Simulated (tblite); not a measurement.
Run report: C5H5NOSi, geometry relaxation (part 1 of 2)

C5H5NOSi, computed with GFN2-xTB geometry optimisation, gas phase (tblite 0.8.0).

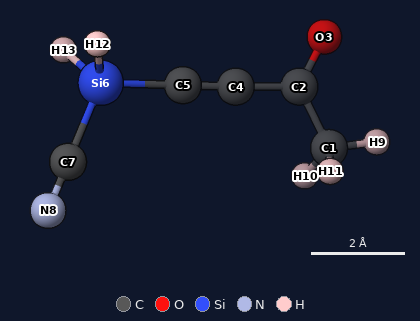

Fig. 1: The structure as given in the input (ball-and-stick view, seen at a tilt; atoms are numbered from 1 in the order of the input). Bond lengths as drawn: C–C 1.20 to 1.48 Å, C–H 1.09 to 1.10 Å, C–N 1.16 Å, C–O 1.23 Å, C–Si 1.87 to 1.88 Å and H–Si 1.49 Å.

Key numbers

```csv
quantity,value
outcome,converged
total energy,−594.1982 eV
hardware,"1 CPU thread, shared host"
peak memory,0.18 GiB
```

Input file
```
{"job": {"kind": "relax", "xc": "GFN2-xTB", "basis": "xTB"}, "charge": 0, "multiplicity": 1}
C     -2.611600     0.405100    -0.422100
C     -1.931100    -0.184900     0.756500
O     -2.474300    -0.459800     1.826000
C     -0.511100    -0.445600     0.608700
C      0.664500    -0.679200     0.515200
Si     2.495700    -1.042000     0.371300
C      3.202800    -0.571800    -1.310900
N      3.636000    -0.279900    -2.343900
H     -3.672900     0.556500    -0.186900
H     -2.547000    -0.269500    -1.272400
H     -2.175500     1.373100    -0.668100
H      3.206900    -0.307000     1.456000
H      2.713200    -2.487400     0.652800
```

The first line tells a small driver script what to run in tblite; the rest is the geometry in Å.

Run as:
```bash
OMP_NUM_THREADS=1 python <driver script> task.json out
```

Output
```
step      E/eV     max force
  0    -594.04844    2.102
  1    -594.00638    4.362
  2    -594.10926    1.461
  3    -594.10289    1.551
  4    -594.13311    0.555
  5    -594.13718    1.075
  6    -594.15094    0.337
  7    -594.16423    0.372
  8    -594.17328    0.405
  9    -594.17927    0.289
 10    -594.18320    0.111
 11    -594.18476    0.083
 12    -594.18527    0.064
 13    -594.18556    0.052
 14    -594.18591    0.068
 15    -594.18631    0.077
 16    -594.18667    0.068
 17    -594.18695    0.048
 18    -594.18717    0.040
 19    -594.18738    0.049
 20    -594.18758    0.055
 21    -594.18777    0.038
 22    -594.18795    0.037
 23    -594.18815    0.044
 24    -594.18841    0.063
 25    -594.18879    0.073
 26    -594.18929    0.060
 27    -594.18981    0.066
 28    -594.19020    0.059
 29    -594.19051    0.061
 30    -594.19085    0.050
 31    -594.19124    0.077
 32    -594.19166    0.081
 33    -594.19208    0.071
 34    -594.19252    0.067
 35    -594.19306    0.077
 36    -594.19372    0.090
 37    -594.19435    0.077
 38    -594.19487    0.058
 39    -594.19531    0.066
 40    -594.19568    0.063
 41    -594.19592    0.109
 42    -594.19619    0.061
 43    -594.19644    0.100
 44    -594.19679    0.087
 45    -594.19701    0.041
 46    -594.19716    0.049
 47    -594.19723    0.056
 48    -594.19731    0.044
 49    -594.19737    0.027
 50    -594.19741    0.019
 51    -594.19744    0.034
 52    -594.19749    0.050
 53    -594.19757    0.063
 54    -594.19768    0.058
 55    -594.19779    0.031
 56    -594.19786    0.025
 57    -594.19791    0.036
 58    -594.19798    0.053
 59    -594.19806    0.055
 60    -594.19813    0.034
 61    -594.19817    0.014
 62    -594.19818    0.012
 63    -594.19820    0.013
 64    -594.19821    0.012
 65    -594.19822    0.011
 66    -594.19822    0.007
```

Trajectory as extended XYZ (Å, eV, eV/Å), 36 of the 67 frames kept, from step=0 to step=66
```
13
Properties=species:S:1:pos:R:3:forces:R:3 step=0 energy=-594.04844
C    -2.6116    0.4051   -0.4221   -0.7040   0.2350  -0.0740
C    -1.9311   -0.1849    0.7565    0.0540  -0.7160   1.9760
O    -2.4743   -0.4598    1.8260    0.4590   0.4210  -1.4310
C    -0.5111   -0.4456    0.6087   -0.9830   0.2960  -0.2390
C     0.6645   -0.6792    0.5152    1.2230  -0.1630  -0.3100
Si    2.4957   -1.0420    0.3713    0.0430  -0.2430   0.7440
C     3.2028   -0.5718   -1.3109    0.2610   0.3310  -1.0430
N     3.6360   -0.2799   -2.3439   -0.5680  -0.4080   1.4170
H    -3.6729    0.5565   -0.1869    0.2230  -0.0350  -0.0180
H    -2.5470   -0.2695   -1.2724    0.1810   0.0780  -0.0810
H    -2.1755    1.3731   -0.6681    0.1110  -0.1420  -0.1090
H     3.2069   -0.3070    1.4560   -0.1910   0.0190  -0.4750
H     2.7132   -2.4874    0.6528   -0.1110   0.3280  -0.3570
13
Properties=species:S:1:pos:R:3:forces:R:3 step=2 energy=-594.10926
C    -2.6236    0.4088   -0.4225    0.1960  -0.1210   0.1510
C    -1.9257   -0.1947    0.7813    0.3750   0.2210  -0.7740
O    -2.4728   -0.4550    1.8115   -0.5010  -0.1850   0.7890
C    -0.5131   -0.4430    0.6018    0.3850  -0.0170  -0.2200
C     0.6734   -0.6791    0.5096   -0.0260   0.0770  -0.1870
Si    2.4986   -1.0468    0.3851    0.0120  -0.0950   0.2930
C     3.1971   -0.5722   -1.3067    0.2240   0.2670  -0.8440
N     3.6339   -0.2819   -2.3375   -0.5410  -0.3730   1.3050
H    -3.6698    0.5560   -0.1870   -0.1670   0.0240   0.0620
H    -2.5430   -0.2675   -1.2737    0.1150   0.1100   0.0190
H    -2.1731    1.3698   -0.6704    0.0570  -0.1280  -0.0630
H     3.2030   -0.3061    1.4458   -0.0620   0.1310  -0.2530
H     2.7108   -2.4808    0.6448   -0.0690   0.0880  -0.2760
13
Properties=species:S:1:pos:R:3:forces:R:3 step=4 energy=-594.13311
C    -2.6208    0.4066   -0.4194   -0.0100  -0.0250   0.0650
C    -1.9206   -0.1929    0.7745   -0.2260  -0.1200   0.4720
O    -2.4792   -0.4566    1.8197    0.2220   0.1080  -0.4250
C    -0.5102   -0.4420    0.5968    0.5260  -0.0650  -0.1650
C     0.6787   -0.6784    0.5044   -0.3550   0.1340  -0.1410
Si    2.4992   -1.0489    0.3914    0.0390  -0.0410   0.1000
C     3.1928   -0.5720   -1.3047   -0.1790  -0.0180   0.1550
N     3.6295   -0.2852   -2.3263   -0.1340  -0.0950   0.3240
H    -3.6727    0.5564   -0.1855    0.0070  -0.0110   0.0420
H    -2.5400   -0.2648   -1.2735    0.1020   0.0700   0.0040
H    -2.1716    1.3666   -0.6721    0.0590  -0.0940  -0.0490
H     3.2014   -0.3027    1.4394   -0.0040   0.1770  -0.1490
H     2.7090   -2.4786    0.6377   -0.0490  -0.0200  -0.2330
13
Properties=species:S:1:pos:R:3:forces:R:3 step=6 energy=-594.15094
C    -2.6210    0.4053   -0.4160    0.0450  -0.0250   0.0330
C    -1.9202   -0.1951    0.7813    0.1430   0.0730  -0.2960
O    -2.4780   -0.4553    1.8151   -0.0500  -0.0770   0.2450
C    -0.5041   -0.4413    0.5902    0.0150   0.0100  -0.0460
C     0.6809   -0.6759    0.4965   -0.0250   0.0590  -0.1400
Si    2.4998   -1.0510    0.3978   -0.0470  -0.0040   0.0320
C     3.1834   -0.5736   -1.2949   -0.1180  -0.0030   0.0810
N     3.6248   -0.2886   -2.3148   -0.1280  -0.0790   0.2790
H    -3.6732    0.5562   -0.1837    0.0240  -0.0150   0.0330
H    -2.5352   -0.2615   -1.2732    0.0750   0.0310   0.0230
H    -2.1688    1.3621   -0.6744    0.0510  -0.0630  -0.0120
H     3.2006   -0.2954    1.4315    0.0450   0.2040  -0.0510
H     2.7066   -2.4782    0.6269   -0.0300  -0.1130  -0.1820
13
Properties=species:S:1:pos:R:3:forces:R:3 step=8 energy=-594.17328
C    -2.6183    0.4019   -0.4094    0.0060   0.0390  -0.0960
C    -1.9124   -0.1957    0.7786   -0.1760  -0.0570   0.2150
O    -2.4756   -0.4570    1.8187    0.3230   0.0250  -0.2430
C    -0.4990   -0.4384    0.5769    0.1160  -0.0410   0.0420
C     0.6874   -0.6688    0.4738   -0.3440   0.0900  -0.0310
Si    2.4972   -1.0553    0.4125   -0.0600  -0.0220   0.0930
C     3.1582   -0.5776   -1.2692   -0.0380   0.0030   0.0170
N     3.6109   -0.2979   -2.2829   -0.0260   0.0100  -0.0210
H    -3.6722    0.5547   -0.1785    0.0940  -0.0290   0.0120
H    -2.5225   -0.2546   -1.2715    0.0100  -0.0730  -0.0030
H    -2.1607    1.3512   -0.6787    0.0420   0.0540   0.0370
H     3.2020   -0.2697    1.4151    0.0640   0.1640   0.0530
H     2.7005   -2.4852    0.5968   -0.0110  -0.1640  -0.0770
13
Properties=species:S:1:pos:R:3:forces:R:3 step=9 energy=-594.17927
C    -2.6168    0.4012   -0.4087    0.0150   0.0370  -0.0970
C    -1.9108   -0.1961    0.7781   -0.1190  -0.0350   0.1320
O    -2.4695   -0.4581    1.8186    0.2520   0.0010  -0.1420
C    -0.4984   -0.4374    0.5729   -0.0300  -0.0140   0.0570
C     0.6862   -0.6647    0.4638   -0.1730   0.0400  -0.0010
Si    2.4945   -1.0574    0.4204   -0.0580  -0.0310   0.1270
C     3.1474   -0.5790   -1.2588   -0.0040   0.0080  -0.0160
N     3.6046   -0.3015   -2.2705   -0.0010   0.0340  -0.1000
H    -3.6698    0.5534   -0.1762    0.0760  -0.0200  -0.0050
H    -2.5172   -0.2536   -1.2709   -0.0120  -0.0990  -0.0170
H    -2.1566    1.3480   -0.6795    0.0350   0.0880   0.0460
H     3.2041   -0.2557    1.4098    0.0340   0.1060   0.0520
H     2.6978   -2.4917    0.5830   -0.0150  -0.1170  -0.0360
13
Properties=species:S:1:pos:R:3:forces:R:3 step=11 energy=-594.18476
C    -2.6142    0.4020   -0.4121    0.0240   0.0050  -0.0270
C    -1.9114   -0.1961    0.7763    0.0310   0.0120  -0.0450
O    -2.4567   -0.4608    1.8190    0.0080  -0.0280   0.0720
C    -0.5020   -0.4367    0.5726   -0.0660   0.0140  -0.0030
C     0.6806   -0.6604    0.4560    0.0730  -0.0270   0.0280
Si    2.4894   -1.0602    0.4317    0.0000  -0.0110   0.0410
C     3.1394   -0.5795   -1.2524    0.0080   0.0010  -0.0030
N     3.5988   -0.3030   -2.2640   -0.0290   0.0220  -0.0500
H    -3.6647    0.5517   -0.1749    0.0110   0.0070  -0.0330
H    -2.5138   -0.2576   -1.2712   -0.0140  -0.0570  -0.0140
H    -2.1516    1.3499   -0.6778    0.0160   0.0530   0.0280
H     3.2070   -0.2398    1.4082   -0.0310   0.0100   0.0060
H     2.6948   -2.5021    0.5708   -0.0310   0.0000  -0.0010
13
Properties=species:S:1:pos:R:3:forces:R:3 step=13 energy=-594.18556
C    -2.6129    0.4027   -0.4144    0.0120  -0.0060   0.0060
C    -1.9117   -0.1958    0.7757    0.0180  -0.0020   0.0030
O    -2.4539   -0.4619    1.8206   -0.0040  -0.0010   0.0050
C    -0.5032   -0.4367    0.5732    0.0360   0.0000  -0.0280
C     0.6801   -0.6612    0.4584    0.0170  -0.0140   0.0300
Si    2.4893   -1.0606    0.4333    0.0210   0.0030  -0.0190
C     3.1409   -0.5792   -1.2541    0.0000  -0.0020   0.0100
N     3.5971   -0.3015   -2.2672   -0.0510   0.0060   0.0080
H    -3.6634    0.5520   -0.1769    0.0020   0.0110  -0.0340
H    -2.5149   -0.2612   -1.2718    0.0030  -0.0060   0.0080
H    -2.1509    1.3533   -0.6758    0.0060  -0.0030   0.0120
H     3.2058   -0.2390    1.4098   -0.0310   0.0050   0.0010
H     2.6933   -2.5032    0.5715   -0.0290   0.0110  -0.0020
13
Properties=species:S:1:pos:R:3:forces:R:3 step=15 energy=-594.18631
C    -2.6105    0.4026   -0.4157   -0.0040  -0.0080   0.0220
C    -1.9099   -0.1960    0.7758   -0.0090  -0.0130   0.0310
O    -2.4508   -0.4631    1.8222    0.0270   0.0210  -0.0690
C    -0.5016   -0.4364    0.5705    0.0620  -0.0110  -0.0060
C     0.6823   -0.6630    0.4623   -0.0440   0.0030   0.0200
Si    2.4908   -1.0612    0.4347    0.0100   0.0070  -0.0300
C     3.1406   -0.5793   -1.2530   -0.0060   0.0010   0.0040
N     3.5901   -0.2999   -2.2687   -0.0440   0.0050   0.0070
H    -3.6618    0.5531   -0.1818    0.0050   0.0070  -0.0160
H    -2.5149   -0.2651   -1.2716    0.0250   0.0370   0.0230
H    -2.1490    1.3557   -0.6731    0.0040  -0.0490  -0.0080
H     3.2016   -0.2363    1.4105   -0.0100   0.0100   0.0170
H     2.6886   -2.5037    0.5702   -0.0150  -0.0090   0.0050
13
Properties=species:S:1:pos:R:3:forces:R:3 step=17 energy=-594.18695
C    -2.6081    0.4019   -0.4153   -0.0100  -0.0010   0.0080
C    -1.9071   -0.1966    0.7756   -0.0030  -0.0010  -0.0090
O    -2.4468   -0.4636    1.8218    0.0150   0.0070  -0.0230
C    -0.4988   -0.4361    0.5672   -0.0070  -0.0050   0.0220
C     0.6847   -0.6648    0.4657   -0.0110   0.0010   0.0030
Si    2.4924   -1.0617    0.4358   -0.0070  -0.0020   0.0120
C     3.1385   -0.5796   -1.2502   -0.0080   0.0070  -0.0140
N     3.5798   -0.2983   -2.2686   -0.0220   0.0140  -0.0280
H    -3.6600    0.5546   -0.1870   -0.0040  -0.0010   0.0120
H    -2.5126   -0.2663   -1.2701    0.0350   0.0320   0.0030
H    -2.1463    1.3546   -0.6712    0.0160  -0.0360  -0.0220
H     3.1970   -0.2316    1.4112    0.0040   0.0020   0.0220
H     2.6828   -2.5051    0.5675    0.0010  -0.0160   0.0130
13
Properties=species:S:1:pos:R:3:forces:R:3 step=19 energy=-594.18738
C    -2.6073    0.4014   -0.4146    0.0010   0.0040  -0.0150
C    -1.9055   -0.1968    0.7744    0.0050   0.0070  -0.0200
O    -2.4439   -0.4636    1.8205   -0.0190  -0.0120   0.0440
C    -0.4975   -0.4364    0.5669   -0.0360   0.0030   0.0140
C     0.6856   -0.6660    0.4686    0.0280  -0.0040  -0.0080
Si    2.4932   -1.0620    0.4367   -0.0010  -0.0070   0.0250
C     3.1370   -0.5791   -1.2501   -0.0140   0.0080  -0.0130
N     3.5717   -0.2961   -2.2709   -0.0180   0.0120  -0.0240
H    -3.6593    0.5555   -0.1895   -0.0070  -0.0050   0.0240
H    -2.5087   -0.2649   -1.2691    0.0240  -0.0030  -0.0270
H    -2.1434    1.3515   -0.6717    0.0250   0.0090  -0.0220
H     3.1942   -0.2292    1.4136    0.0040  -0.0120   0.0100
H     2.6793   -2.5068    0.5674    0.0080   0.0000   0.0130
13
Properties=species:S:1:pos:R:3:forces:R:3 step=21 energy=-594.18777
C    -2.6066    0.4013   -0.4151    0.0180   0.0020  -0.0180
C    -1.9048   -0.1970    0.7736   -0.0040   0.0000   0.0170
O    -2.4420   -0.4638    1.8206   -0.0270  -0.0050   0.0260
C    -0.4971   -0.4369    0.5679    0.0020  -0.0010  -0.0040
C     0.6863   -0.6672    0.4715    0.0060   0.0030  -0.0110
Si    2.4942   -1.0625    0.4382    0.0080   0.0000  -0.0050
C     3.1354   -0.5779   -1.2519   -0.0220   0.0040   0.0020
N     3.5631   -0.2930   -2.2753   -0.0280   0.0020   0.0110
H    -3.6589    0.5559   -0.1902    0.0140  -0.0070   0.0100
H    -2.5037   -0.2637   -1.2701    0.0010  -0.0180  -0.0260
H    -2.1394    1.3493   -0.6737    0.0120   0.0270  -0.0080
H     3.1921   -0.2288    1.4172    0.0060  -0.0190  -0.0020
H     2.6771   -2.5082    0.5695    0.0140   0.0130   0.0090
13
Properties=species:S:1:pos:R:3:forces:R:3 step=23 energy=-594.18815
C    -2.6043    0.4013   -0.4168    0.0270  -0.0050   0.0010
C    -1.9045   -0.1973    0.7743   -0.0050  -0.0070   0.0270
O    -2.4419   -0.4642    1.8220   -0.0100   0.0150  -0.0360
C    -0.4965   -0.4375    0.5686    0.0270  -0.0080   0.0030
C     0.6872   -0.6680    0.4730   -0.0270   0.0090  -0.0090
Si    2.4954   -1.0631    0.4397   -0.0040   0.0070  -0.0210
C     3.1315   -0.5766   -1.2528   -0.0240   0.0010   0.0110
N     3.5526   -0.2899   -2.2786   -0.0290  -0.0010   0.0210
H    -3.6572    0.5557   -0.1903    0.0400  -0.0050  -0.0180
H    -2.4987   -0.2637   -1.2727   -0.0160  -0.0050   0.0080
H    -2.1346    1.3489   -0.6762   -0.0110   0.0050   0.0100
H     3.1906   -0.2295    1.4203    0.0130  -0.0170  -0.0030
H     2.6760   -2.5088    0.5716    0.0190   0.0100   0.0060
13
Properties=species:S:1:pos:R:3:forces:R:3 step=25 energy=-594.18879
C    -2.5977    0.4007   -0.4194    0.0180  -0.0080   0.0190
C    -1.9030   -0.1980    0.7763    0.0140  -0.0030  -0.0200
O    -2.4433   -0.4640    1.8228    0.0030   0.0260  -0.0680
C    -0.4949   -0.4388    0.5699    0.0030  -0.0100   0.0330
C     0.6887   -0.6686    0.4738   -0.0190   0.0060  -0.0050
Si    2.4968   -1.0637    0.4416   -0.0300   0.0040   0.0060
C     3.1217   -0.5743   -1.2522   -0.0150   0.0030   0.0000
N     3.5313   -0.2848   -2.2817   -0.0170   0.0040   0.0020
H    -3.6505    0.5549   -0.1920    0.0370   0.0030  -0.0400
H    -2.4913   -0.2643   -1.2765   -0.0180   0.0080   0.0450
H    -2.1271    1.3487   -0.6794   -0.0230  -0.0220   0.0280
H     3.1893   -0.2314    1.4245    0.0220  -0.0110  -0.0040
H     2.6756   -2.5089    0.5747    0.0260   0.0000   0.0030
13
Properties=species:S:1:pos:R:3:forces:R:3 step=26 energy=-594.18929
C    -2.5915    0.3999   -0.4212    0.0040  -0.0040   0.0180
C    -1.9013   -0.1986    0.7771    0.0220   0.0030  -0.0510
O    -2.4448   -0.4632    1.8220    0.0000   0.0230  -0.0550
C    -0.4936   -0.4401    0.5719   -0.0190  -0.0090   0.0470
C     0.6897   -0.6691    0.4745    0.0040  -0.0010  -0.0010
Si    2.4973   -1.0641    0.4431   -0.0330  -0.0030   0.0300
C     3.1130   -0.5724   -1.2518   -0.0070   0.0070  -0.0140
N     3.5129   -0.2803   -2.2843   -0.0100   0.0070  -0.0080
H    -3.6439    0.5543   -0.1946    0.0120   0.0100  -0.0430
H    -2.4856   -0.2647   -1.2786   -0.0110   0.0040   0.0510
H    -2.1214    1.3481   -0.6813   -0.0160  -0.0250   0.0330
H     3.1887   -0.2335    1.4280    0.0260  -0.0070  -0.0070
H     2.6762   -2.5089    0.5776    0.0280  -0.0050  -0.0010
13
Properties=species:S:1:pos:R:3:forces:R:3 step=28 energy=-594.19020
C    -2.5800    0.3986   -0.4241   -0.0270   0.0100  -0.0070
C    -1.8976   -0.1994    0.7765    0.0040   0.0100  -0.0420
O    -2.4483   -0.4605    1.8179   -0.0200   0.0040   0.0020
C    -0.4915   -0.4433    0.5785   -0.0180  -0.0050   0.0340
C     0.6911   -0.6702    0.4763    0.0300  -0.0110   0.0110
Si    2.4970   -1.0649    0.4468    0.0050  -0.0130   0.0330
C     3.0965   -0.5681   -1.2524   -0.0050   0.0050  -0.0120
N     3.4776   -0.2712   -2.2906   -0.0030   0.0060  -0.0080
H    -3.6315    0.5539   -0.2016   -0.0490   0.0200  -0.0270
H    -2.4755   -0.2658   -1.2803    0.0110  -0.0210   0.0170
H    -2.1112    1.3463   -0.6833    0.0160   0.0020   0.0220
H     3.1895   -0.2390    1.4347    0.0290   0.0020  -0.0140
H     2.6793   -2.5088    0.5840    0.0270  -0.0090  -0.0100
13
Properties=species:S:1:pos:R:3:forces:R:3 step=30 energy=-594.19085
C    -2.5758    0.3986   -0.4262   -0.0270   0.0120  -0.0200
C    -1.8962   -0.1994    0.7743   -0.0330   0.0040   0.0310
O    -2.4518   -0.4580    1.8140   -0.0230  -0.0060   0.0220
C    -0.4904   -0.4459    0.5851    0.0170  -0.0010  -0.0100
C     0.6922   -0.6713    0.4785   -0.0020  -0.0100   0.0270
Si    2.4972   -1.0660    0.4501    0.0400  -0.0080  -0.0130
C     3.0876   -0.5655   -1.2538   -0.0110  -0.0030   0.0130
N     3.4593   -0.2659   -2.2948   -0.0070   0.0000   0.0120
H    -3.6280    0.5552   -0.2078   -0.0450   0.0170  -0.0140
H    -2.4700   -0.2679   -1.2795    0.0160  -0.0210  -0.0180
H    -2.1053    1.3456   -0.6824    0.0230   0.0170  -0.0010
H     3.1928   -0.2427    1.4374    0.0290   0.0100  -0.0130
H     2.6840   -2.5093    0.5875    0.0230  -0.0110  -0.0150
13
Properties=species:S:1:pos:R:3:forces:R:3 step=32 energy=-594.19166
C    -2.5721    0.3994   -0.4302    0.0040  -0.0030  -0.0010
C    -1.8965   -0.1990    0.7733   -0.0420  -0.0040   0.0690
O    -2.4580   -0.4553    1.8107   -0.0060  -0.0070   0.0110
C    -0.4887   -0.4490    0.5927    0.0130   0.0100  -0.0410
C     0.6943   -0.6736    0.4831   -0.0420  -0.0090   0.0490
Si    2.5001   -1.0684    0.4546    0.0230   0.0040  -0.0370
C     3.0742   -0.5622   -1.2541    0.0010  -0.0040   0.0060
N     3.4337   -0.2590   -2.2984   -0.0130  -0.0060   0.0330
H    -3.6266    0.5583   -0.2174    0.0130   0.0070  -0.0180
H    -2.4611   -0.2721   -1.2796    0.0060   0.0150  -0.0210
H    -2.0955    1.3454   -0.6813   -0.0020  -0.0050  -0.0230
H     3.1998   -0.2458    1.4393    0.0270   0.0130  -0.0120
H     2.6919   -2.5111    0.5896    0.0190  -0.0110  -0.0150
13
Properties=species:S:1:pos:R:3:forces:R:3 step=34 energy=-594.19252
C    -2.5657    0.3995   -0.4347    0.0270  -0.0150   0.0230
C    -1.8977   -0.1989    0.7754   -0.0020  -0.0040   0.0070
O    -2.4651   -0.4534    1.8096    0.0110  -0.0050   0.0080
C    -0.4872   -0.4514    0.5979   -0.0370   0.0160  -0.0140
C     0.6961   -0.6774    0.4916   -0.0280  -0.0170   0.0590
Si    2.5045   -1.0712    0.4590   -0.0410   0.0060   0.0080
C     3.0563   -0.5587   -1.2526    0.0160   0.0010  -0.0190
N     3.3986   -0.2504   -2.3010   -0.0040   0.0000   0.0140
H    -3.6222    0.5621   -0.2300    0.0500  -0.0020  -0.0230
H    -2.4484   -0.2754   -1.2818   -0.0040   0.0420   0.0010
H    -2.0826    1.3440   -0.6825   -0.0220  -0.0270  -0.0250
H     3.2081   -0.2473    1.4411    0.0180   0.0020  -0.0230
H     2.7008   -2.5142    0.5903    0.0170   0.0020  -0.0150
```
